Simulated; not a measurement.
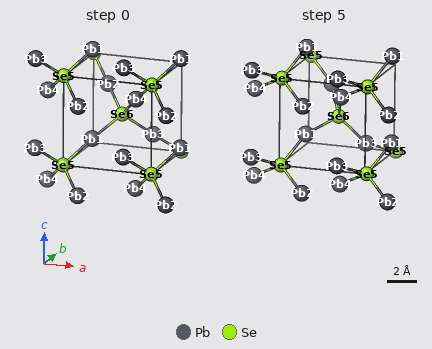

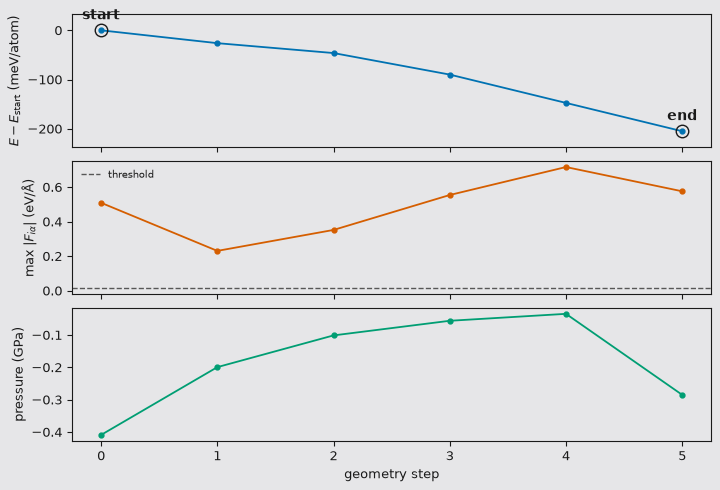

First and last geometry of a relaxation of solid Pb$_{2}$Se (built on the cuprite_224 type) (coarse preliminary run), with the history of the run. Style: ball-and-stick. Shown: the cell of the calculation, slightly off an axis.

Computed with DFT PBE, scalar-relativistic, plane waves, PAW. Set-up: plane-wave cutoff 420 eV; k-point mesh 4 × 4 × 4; occupations gaussian; smearing width 0.1 eV; no spin polarisation; cell and atoms relaxed; force threshold 0.015 eV/Å; at most 120 steps.

Q: Did the run converge, and what did it change?

A: The run was cut off at its time limit before the relaxation converged, so the last structure is only a point on the way. The atom that moves furthest relative to the cell is Pb3 (0.74 Å along [1 −3 −3]). Largest moves by element: Pb 0.74 Å, Se 0.29 Å. Cell: a 6.579 → 6.402 Å (−2.7 %), b 6.692 → 6.492 Å (−3.0 %), c 6.550 → 6.372 Å (−2.7 %), α 88.7° → 88.1°, β 91.4° → 91.0°, γ 88.5° → 88.3°. Volume −8.2 %. Among the contacts that change: Pb4–Se5 2.751 → 2.990 Å, Pb3–Se6 3.023 → 2.844 Å, Pb4–Se6 2.817 → 2.941 Å, Pb3–Se5 2.775 → 2.877 Å. Bond angles that change, for instance: Se5–Pb4–Se6 175.9° → 142.3°, Se5–Pb3–Se6 177.1° → 144.9°, Se5–Pb2–Se6 179.3° → 158.5°. The space group stays P1 (No. 1). The energy falls by 205 meV per atom in 5 geometry steps. The largest force component goes from 0.51 to 0.58 eV/Å. The pressure goes from −0.41 to −0.28 GPa.

Run time: the PBE cell relaxation behind this (6 atoms in its input) was stopped at its time limit after 6.9 min of wall time on one thread of Arm Neoverse V1, with a peak memory of 0.73 GiB. Launch command: `dft run input.yaml --threads 1 --pin off --max-ram 2560MiB --backend cpu --events-out ev --progress --plain --runs-dir out`. The host was shared, and the program was a development build.
